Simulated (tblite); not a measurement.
**Geometry relaxation of C$_{6}$H$_{13}$AlO**

System: C$_{6}$H$_{13}$AlO.
Method: GFN2-xTB geometry optimisation, gas phase (tblite 0.8.0).

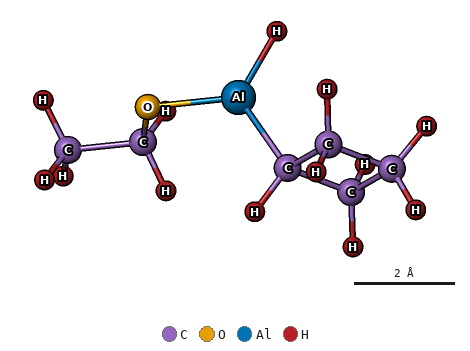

**Figure 1.** The input geometry (ball-and-stick view, seen at a tilt). Sticks mark near contacts.

### Input file
```
{"job": {"kind": "relax", "xc": "GFN2-xTB", "basis": "xTB"}, "charge": 0, "multiplicity": 1}
C      4.044300    -0.404400    -0.277200
C      2.526900    -0.693000    -0.311700
O      1.999800    -0.359300     0.957500
Al     0.160100    -0.693700     0.929400
C     -1.131800     0.683600     0.296700
C     -2.319300     0.959500     1.204000
C     -3.267800     0.491900     0.120200
C     -2.080900     0.211700    -0.787900
H      4.535300    -0.990900     0.528300
H      4.468600    -0.673700    -1.244600
H      4.186700     0.680700    -0.095700
H      2.399500    -1.796900    -0.488200
H      2.062300    -0.107300    -1.094300
H     -0.369200    -2.138500     1.406800
H     -0.625500     1.645300    -0.015900
H     -2.434600     2.045300     1.459700
H     -2.338700     0.319000     2.118900
H     -3.818200    -0.449300     0.418200
H     -3.925000     1.307100    -0.239200
H     -2.082100     0.863300    -1.680800
H     -2.008300    -0.866300    -1.030600
```

The first line tells a small driver script what to run in tblite; the rest is the geometry in Å.

Run on 1 CPU thread, shared host.

Command:
```bash
OMP_NUM_THREADS=1 python <driver script> task.json out
```

### Output
```
step      E/eV     max force
  0    -669.32914    3.020
  1    -669.67887    2.162
  2    -669.85654    0.761
  3    -669.90631    0.894
  4    -669.96782    0.556
  5    -669.98600    0.443
  6    -670.00951    0.302
  7    -670.01939    0.242
  8    -670.03115    0.264
  9    -670.04071    0.278
 10    -670.05384    0.316
 11    -670.07308    0.393
 12    -670.10929    0.544
 13    -670.17235    0.663
 14    -670.23753    0.731
 15    -670.31525    0.746
 16    -670.38448    0.635
 17    -670.42367    0.416
 18    -670.45138    0.307
 19    -670.47274    0.301
 20    -670.48481    0.310
 21    -670.50364    0.266
 22    -670.51646    0.266
 23    -670.52861    0.196
 24    -670.53831    0.163
 25    -670.54667    0.204
 26    -670.55346    0.206
 27    -670.55978    0.164
 28    -670.56615    0.158
 29    -670.57286    0.201
 30    -670.57940    0.190
 31    -670.58533    0.178
 32    -670.59048    0.147
 33    -670.59569    0.187
 34    -670.60088    0.168
 35    -670.60675    0.146
 36    -670.60905    0.115
 37    -670.61144    0.087
 38    -670.61316    0.093
 39    -670.61461    0.084
 40    -670.61550    0.055
 41    -670.61618    0.058
 42    -670.61684    0.065
 43    -670.61756    0.061
 44    -670.61829    0.063
 45    -670.61906    0.052
 46    -670.61990    0.062
 47    -670.62090    0.075
 48    -670.62208    0.077
 49    -670.62335    0.087
 50    -670.62464    0.093
 51    -670.62599    0.080
 52    -670.62747    0.095
 53    -670.62901    0.093
 54    -670.63064    0.099
 55    -670.63224    0.093
 56    -670.63365    0.085
 57    -670.63475    0.087
 58    -670.63570    0.061
 59    -670.63659    0.057
 60    -670.63748    0.065
 61    -670.63827    0.068
 62    -670.63909    0.064
 63    -670.64000    0.056
 64    -670.64096    0.069
 65    -670.64186    0.065
 66    -670.64273    0.049
 67    -670.64362    0.057
 68    -670.64448    0.059
 69    -670.64516    0.052
 70    -670.64564    0.064
 71    -670.64604    0.057
 72    -670.64651    0.051
 73    -670.64703    0.052
 74    -670.64756    0.052
 75    -670.64824    0.065
 76    -670.64919    0.070
 77    -670.65040    0.071
 78    -670.65160    0.076
 79    -670.65265    0.080
 80    -670.65370    0.084
 81    -670.65490    0.083
 82    -670.65616    0.080
 83    -670.65709    0.057
 84    -670.65755    0.032
 85    -670.65773    0.031
 86    -670.65788    0.027
 87    -670.65803    0.027
 88    -670.65819    0.026
 89    -670.65827    0.018
 90    -670.65836    0.017
 91    -670.65842    0.018
 92    -670.65847    0.015
 93    -670.65852    0.016
 94    -670.65858    0.018
 95    -670.65864    0.019
 96    -670.65873    0.019
 97    -670.65885    0.024
 98    -670.65901    0.027
 99    -670.65922    0.034
100    -670.65946    0.037
101    -670.65969    0.030
102    -670.65986    0.020
103    -670.65997    0.019
104    -670.66003    0.018
105    -670.66007    0.015
106    -670.66010    0.010
107    -670.66013    0.008
```

### Trajectory as extended XYZ (Å, eV, eV/Å), 5 of the 108 frames kept, from step=0 to step=107
```
21
Properties=species:S:1:pos:R:3:forces:R:3 step=0 energy=-669.32914
C     4.0443   -0.4044   -0.2772   -0.1620   0.2420   0.1500
C     2.5269   -0.6930   -0.3117    1.3850  -0.8530   0.7260
O     1.9998   -0.3593    0.9575   -2.9460  -0.6280  -0.2230
Al    0.1601   -0.6937    0.9294    2.2380  -0.0070   0.8310
C    -1.1318    0.6836    0.2967    1.5900   0.7820  -0.1810
C    -2.3193    0.9595    1.2040   -0.2240   0.7150   1.4380
C    -3.2678    0.4919    0.1202   -1.0500  -0.5600   0.2340
C    -2.0809    0.2117   -0.7879   -0.5870  -0.3440  -1.1500
H     4.5353   -0.9909    0.5283   -0.3920   0.4750  -0.5540
H     4.4686   -0.6737   -1.2446    0.1020   0.0610   0.1550
H     4.1867    0.6807   -0.0957    0.0490  -0.7300  -0.0400
H     2.3995   -1.7969   -0.4882   -0.0890   0.7440  -0.1890
H     2.0623   -0.1073   -1.0943   -0.2100   0.0280  -0.4000
H    -0.3692   -2.1385    1.4068    0.2520   0.6410  -0.2940
H    -0.6255    1.6453   -0.0159   -0.2640  -0.6070   0.2540
H    -2.4346    2.0453    1.4597    0.0410  -0.9650   0.1490
H    -2.3387    0.3190    2.1189   -0.0860   0.6690  -0.4220
H    -3.8182   -0.4493    0.4182    0.1810   1.1950  -0.4730
H    -3.9250    1.3071   -0.2392    0.0010  -0.7660   0.1760
H    -2.0821    0.8633   -1.6808    0.0900  -0.6670   0.1060
H    -2.0083   -0.8663   -1.0306    0.0830   0.5740  -0.2930
21
Properties=species:S:1:pos:R:3:forces:R:3 step=27 energy=-670.55978
C     4.0076   -0.3918   -0.1411   -0.0810  -0.0220  -0.0390
C     2.7029   -0.9098   -0.7429   -0.0610   0.0180   0.0500
O     1.6040   -0.8160    0.1356    0.0220   0.0230  -0.1090
Al    0.1835   -0.6157    0.9558    0.1330  -0.0380   0.0890
C    -1.1604    0.7744    0.4456   -0.0250   0.0480  -0.0830
C    -2.4300    1.0029    1.2981    0.0230  -0.0030   0.0340
C    -3.3091    0.4966    0.1467    0.0680   0.0740   0.0050
C    -2.0621    0.2253   -0.7048   -0.0170  -0.0240  -0.0120
H     4.2896   -0.9768    0.7326   -0.0440   0.0530  -0.0280
H     4.7910   -0.4726   -0.8946   -0.0300  -0.0030   0.1010
H     3.9050    0.6538    0.1449   -0.0270  -0.0660   0.0380
H     2.8314   -1.9604   -1.0384   -0.0570   0.0860   0.0410
H     2.4666   -0.3175   -1.6358    0.0330  -0.0960  -0.0030
H    -0.2511   -1.6572    1.9896    0.1350  -0.0720   0.0200
H    -0.7266    1.7399    0.1627    0.0320   0.0890  -0.1250
H    -2.5944    2.0429    1.5788   -0.0430   0.0100  -0.0120
H    -2.4887    0.4013    2.2038    0.0050  -0.1340   0.0280
H    -3.9020   -0.3898    0.3819    0.0520   0.1140  -0.0460
H    -3.9584    1.2656   -0.2707   -0.0660  -0.0630   0.0090
H    -2.0045    0.7709   -1.6465   -0.0600   0.0720   0.0410
H    -1.9121   -0.8322   -0.9276    0.0070  -0.0650   0.0000
21
Properties=species:S:1:pos:R:3:forces:R:3 step=54 energy=-670.63064
C     3.9108   -0.4143   -0.0714    0.0600   0.0240   0.0160
C     2.7090   -0.9689   -0.8218    0.0640   0.0320   0.0010
O     1.5441   -0.8479   -0.0576    0.0450   0.0330  -0.0430
Al    0.2532   -0.5331    0.9102    0.0330  -0.0420  -0.0040
C    -1.1604    0.7892    0.3739    0.0100  -0.0050  -0.0520
C    -2.3856    0.9333    1.3074    0.0140   0.0010   0.0010
C    -3.3138    0.5083    0.1638   -0.0070  -0.0070  -0.0070
C    -2.1076    0.2679   -0.7518   -0.0180   0.0010  -0.0030
H     4.0576   -0.9650    0.8543    0.0150   0.0000   0.0090
H     4.8038   -0.4931   -0.6868   -0.0020  -0.0170   0.0270
H     3.7376    0.6324    0.1703    0.0070   0.0010   0.0190
H     2.8805   -2.0250   -1.0650   -0.0770   0.0180   0.0130
H     2.5835   -0.4057   -1.7533   -0.0570  -0.0670  -0.0460
H     0.1325   -1.3938    2.1709   -0.0350   0.0200   0.0190
H    -0.7680    1.7759    0.0905   -0.0170   0.0080   0.0210
H    -2.5545    1.9389    1.6907   -0.0190  -0.0130   0.0340
H    -2.3863    0.2336    2.1460    0.0190   0.0060   0.0230
H    -3.9125   -0.3788    0.3660   -0.0200   0.0210   0.0060
H    -3.9722    1.3040   -0.1834   -0.0130  -0.0200   0.0040
H    -2.1107    0.8588   -1.6678    0.0220  -0.0360   0.0120
H    -1.9587   -0.7829   -1.0111   -0.0240   0.0420  -0.0490
21
Properties=species:S:1:pos:R:3:forces:R:3 step=80 energy=-670.65370
C     3.9922   -0.4410   -0.0535    0.0000   0.0050   0.0020
C     2.7751   -1.0008   -0.7795    0.0060   0.0080   0.0110
O     1.5959   -0.7579   -0.0656    0.0060  -0.0280   0.0060
Al    0.2577   -0.4457    0.8375    0.0390   0.0700  -0.0120
C    -1.2077    0.8115    0.2724   -0.0090  -0.0190  -0.0010
C    -2.3607    0.8374    1.3072    0.0280   0.0270  -0.0200
C    -3.3653    0.4997    0.1979    0.0180   0.0010   0.0120
C    -2.2209    0.3359   -0.8109   -0.0020   0.0030   0.0090
H     4.1098   -0.9156    0.9191   -0.0230  -0.0240  -0.0550
H     4.8842   -0.6137   -0.6522   -0.0130   0.0160   0.0580
H     3.8647    0.6282    0.1042    0.0160  -0.0030  -0.0260
H     2.8845   -2.0828   -0.9182    0.0180   0.0010   0.0030
H     2.6914   -0.5305   -1.7668   -0.0090  -0.0180   0.0100
H     0.1125   -1.1796    2.1777   -0.0150  -0.0130  -0.0160
H    -0.8740    1.8290    0.0240   -0.0260  -0.0280   0.0750
H    -2.5203    1.7898    1.8095   -0.0180   0.0350   0.0060
H    -2.2776    0.0596    2.0741    0.0150  -0.0040  -0.0460
H    -3.9556   -0.3995    0.3687   -0.0170   0.0110   0.0060
H    -4.0415    1.3221   -0.0381    0.0260  -0.0400  -0.0020
H    -2.2824    0.9800   -1.6870   -0.0350  -0.0100  -0.0130
H    -2.0798   -0.6922   -1.1470   -0.0060   0.0070  -0.0080
21
Properties=species:S:1:pos:R:3:forces:R:3 step=107 energy=-670.66013
C     3.9994   -0.4523   -0.0330    0.0030   0.0000   0.0010
C     2.8018   -1.0247   -0.7797    0.0070   0.0010   0.0000
O     1.6072   -0.7427   -0.1075   -0.0020  -0.0010  -0.0030
Al    0.2654   -0.3798    0.7706   -0.0030   0.0040  -0.0050
C    -1.2229    0.8654    0.2391    0.0030  -0.0020  -0.0030
C    -2.3392    0.8182    1.3113   -0.0010   0.0000  -0.0070
C    -3.3682    0.4827    0.2257   -0.0040  -0.0020  -0.0060
C    -2.2512    0.3638   -0.8181    0.0010   0.0000  -0.0020
H     4.0550   -0.8858    0.9628    0.0000   0.0020   0.0000
H     4.9163   -0.6736   -0.5729    0.0030  -0.0020   0.0040
H     3.8931    0.6260    0.0643    0.0000  -0.0010  -0.0010
H     2.9057   -2.1124   -0.8715   -0.0020   0.0020   0.0000
H     2.7509   -0.5947   -1.7869   -0.0030  -0.0010   0.0010
H     0.0875   -1.1324    2.0968    0.0010  -0.0060   0.0020
H    -0.9468    1.9028    0.0142    0.0060  -0.0030   0.0030
H    -2.5166    1.7429    1.8585    0.0030   0.0060   0.0010
H    -2.2006    0.0093    2.0365   -0.0010   0.0020   0.0080
H    -3.9453   -0.4253    0.3953    0.0000  -0.0030  -0.0010
H    -4.0593    1.2997    0.0216   -0.0060   0.0010   0.0050
H    -2.3660    1.0048   -1.6915   -0.0070   0.0040   0.0020
H    -2.0843   -0.6579   -1.1618    0.0000  -0.0020   0.0000
```

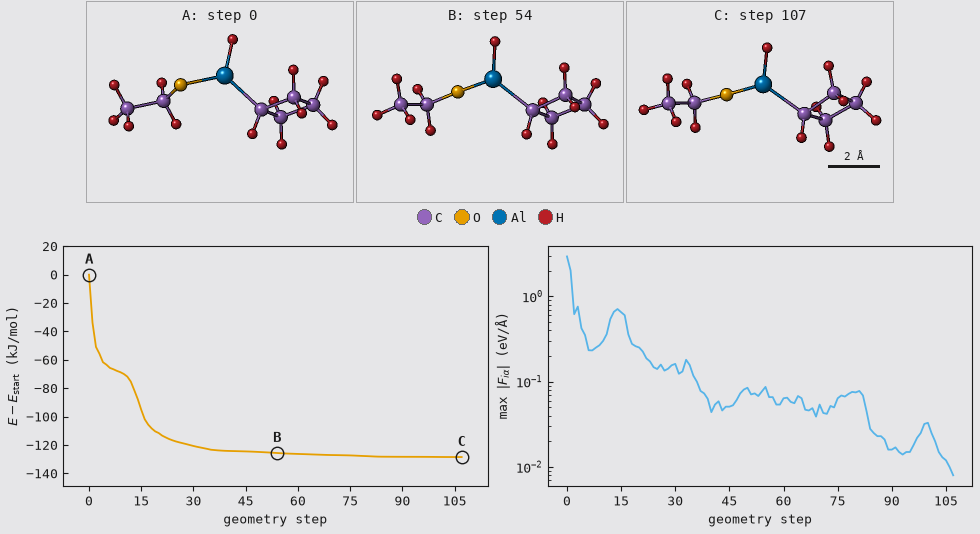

**Figure 2.** Frames of the relaxation (ball-and-stick view, seen at a tilt) above the curves, on which the letters mark them (steps are counted from 0).

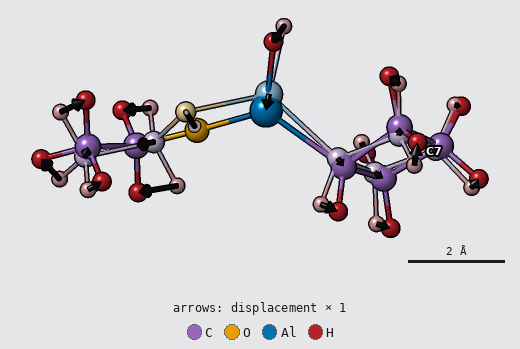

**Figure 3.** Start (faint) and end (solid) with the displacements as black arrows, at true length (ball-and-stick view, seen at a tilt). The two geometries are laid on each other by the best rigid fit. After 107 geometry steps the energy has fallen by 128.4 kJ/mol. Largest force component: 2.9 eV/Å at the start, 0.008 eV/Å at the end. The atom that moves furthest after the best rigid fit is H14 (1.31 Å). By element the largest moves are H 1.31 Å, O 1.19 Å, C 0.63 Å, Al 0.37 Å. Distances before and after: O3–Al4 1.870 → 1.644 Å, Al4–H14 1.611 → 1.535 Å, C5–C8 1.517 → 1.558 Å, C7–H18 1.130 → 1.089 Å. Among the angles that change: C2–O3–Al4 108.1° → 176.1°, Al4–C5–C6 116.3° → 109.4°, H18–C7–H19 114.2° → 108.6°. (Atoms are counted from 1 in the order of the input.)

### Key numbers

```csv
quantity,value
outcome,converged
total energy,−670.6601 eV
wall time,2 s
peak memory,0.19 GiB
```

Hardware: one thread of Intel Xeon 6975P-C. The machine was shared with other jobs.
